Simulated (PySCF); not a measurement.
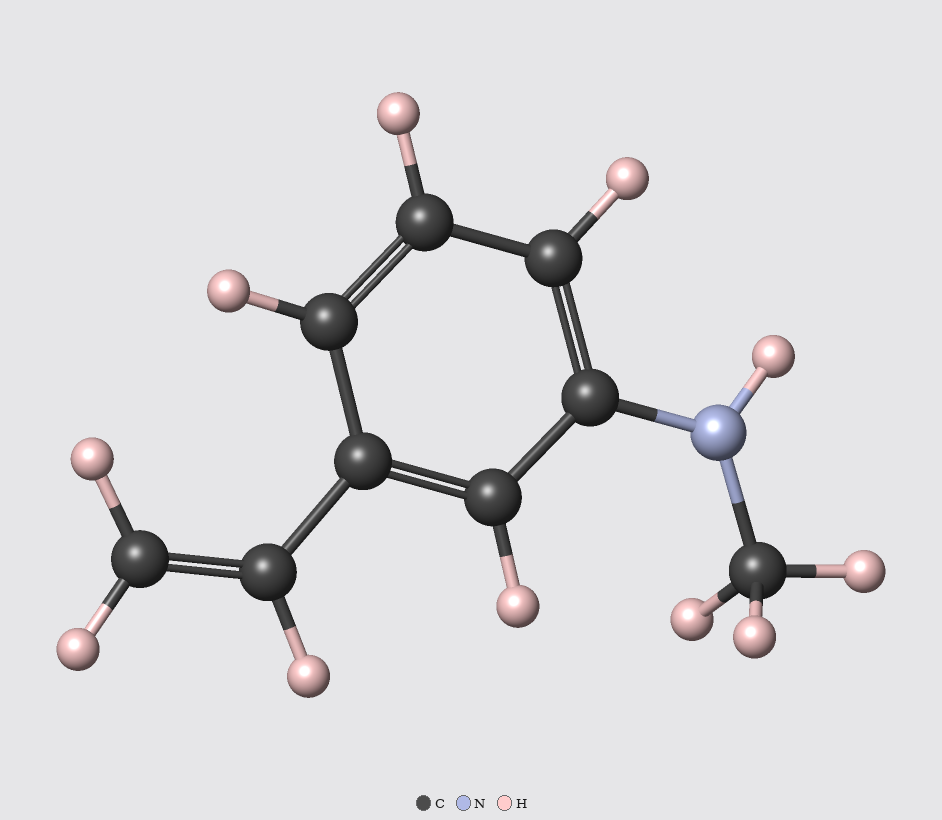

The picture comes from a calculation with PySCF.

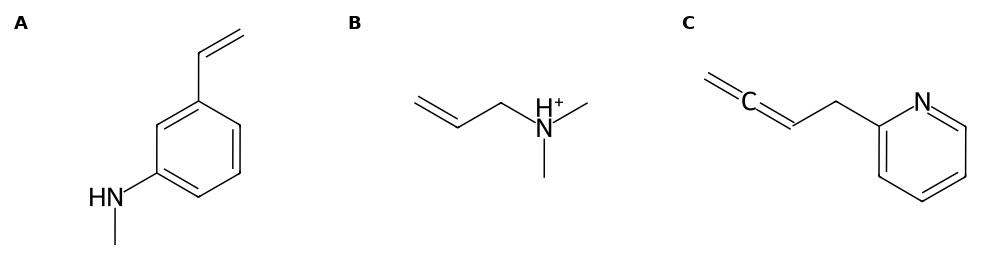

Question: Which structural formula matches the 3D model?

Answer: A, `C=Cc1cccc(NC)c1`.

Cost: 3 timed runs behind this (inputs of 18 to 21 atoms) took 36 s to 2.8 min of wall time each, on one thread (processor not recorded).
